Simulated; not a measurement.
System: the neutral thorium atom, configuration [Rn] 6d2 7s2 (high spin). It is put inside a hard spherical wall of varying radius. Computed with the in-house radial solver: scalar-relativistic Kohn-Sham, PBEsol, spin-polarised, spherical densities, point nucleus. Wanted, and plotted below: the outer orbital energies (spin up), on a scale that is linear within ±10 eV and logarithmic beyond.

The levels rise as the wall closes in: 6d↑ goes from −3.47 eV at 15 bohr to 379.2 eV at 1.5 bohr and passes zero between 6 and 4 bohr. On compression 6d↑ drops below 7s↑ between 6 and 4 bohr; the level of higher l rises less. The fastest to rise is 7d↑ (by 846.2 eV), the slowest 6s↑ (by 254.5 eV): the wall presses hardest on the most extended orbitals.

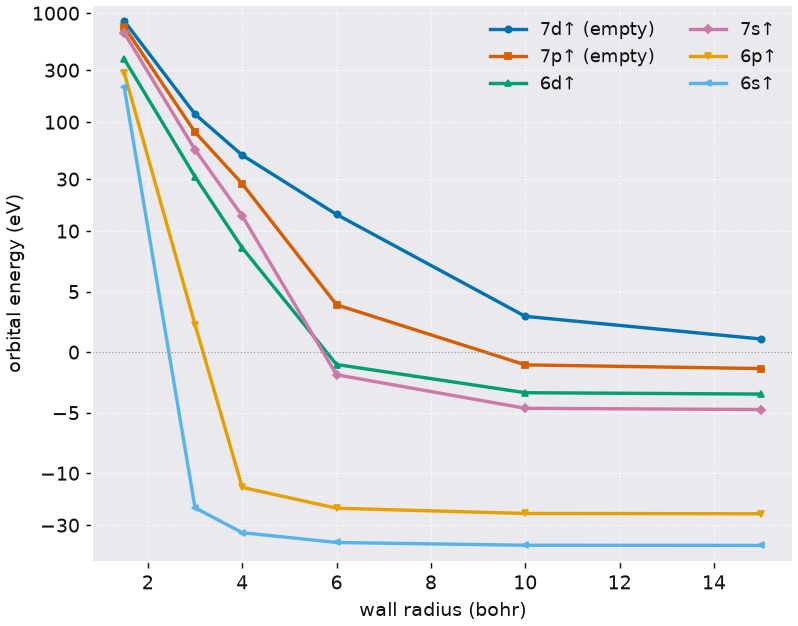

Run times: 6 timed runs behind this took 0.42 to 0.46 s of wall time each (median 0.44 s), on one thread (processor not recorded).
